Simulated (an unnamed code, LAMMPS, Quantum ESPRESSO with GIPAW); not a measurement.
# A simulated 27Al 3Q-MAS spectrum of Si4Al2Ba4O15

The model is an aluminosilicate glass of 25 atoms, Si4Al2Ba4O15, relaxed by DFT; shifts by GIPAW (PBE, against aqueous Al3+), field gradients by PAW. The triple-quantum MAS spectrum is simulated at 11.7 T (129.9 MHz, spin 5/2), sheared, with both axes in ppm so that δ_F1 = δ_iso − (10/17) δ_QIS and the centre of gravity δ_F2 = δ_iso + δ_QIS.

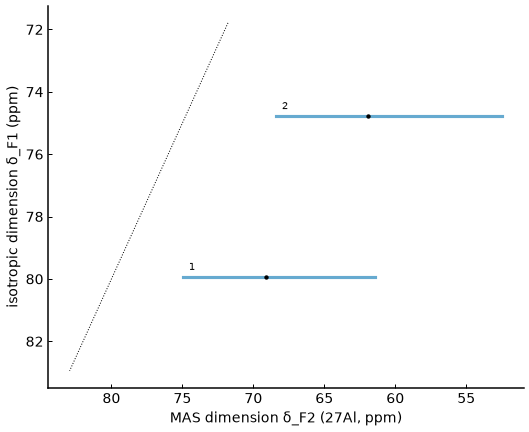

Each bar is the ridge of one atom, or of like atoms, drawn over its width; the dot is its centre of gravity, and the dotted line is δ_F1 = δ_F2.

```
ridge  atoms  δ_F1 (ppm)  δ_F2 (ppm)
    1      1       79.95       69.08
    2      1       74.79       61.94
```

**Question.** Find δ_iso and P_Q for each ridge.

δ_iso = (17 δ_F1 + 10 δ_F2) / 27 and δ_QIS = (17/27)(δ_F2 − δ_F1) = −6000 (P_Q/ν0)² ppm, with P_Q = |C_Q| (1 + η²/3)^½.

```csv
ridge,δ_iso (ppm),P_Q (MHz),surroundings in the model,mean bond (Å),bridge angle (°)
1,75.9,4.39,Al[4],1.771,123
2,70.0,4.77,Al[4],1.768,132
```

The last columns come from the model and can't be read from the spectrum alone. A cell this small, quenched at 50 K/ps, samples local units but gives no reliable shares of them. Strain and the lack of motion tend to raise the couplings of tetrahedral and modifier sites above measured ones. In tests on four oxide crystals this set-up gave field gradients 4 to 9 % above those of a second PAW code at oxygen, and 6 % below at Al in corundum. Spin-orbit coupling is missing, which matters for the heavy atoms and their light neighbours. The k mesh (2×2×2, shifted) is coarse and was not converged for this cell. The reference line of 27Al has a scatter of 4.0 ppm.

Wall times in the study that this comes from, which may hold more runs than are used here (PBE, Ba4Al2Si4O15, 25 atoms, k-mesh 2×2×2), on shared hosts:

| program | run | cutoff | hardware | wall time |
| --- | --- | --- | --- | --- |
| unnamed code | SCF and fields at the nuclei | 420 eV | 4 threads of Arm Neoverse V1 | 11 s |

Each time is that of one step. Some steps read the files of earlier runs, which need not all be listed here.

[Logs are printed without paths, hosts, clocks, repeated set-up lines and the standing remarks that a program may print on its own settings, such as how far it seeks lower states.]

[Hosts, paths, dates, database ids (printed as entryN), source tags and the programs' standing remarks are cut or masked in the printed files.]

[Where a shifted k mesh is named, it is that of the shielding runs; field gradients and relaxations by the unnamed code can have run on the unshifted mesh.]

[This study's Quantum ESPRESSO runs used a patched development version (8.0dev).]
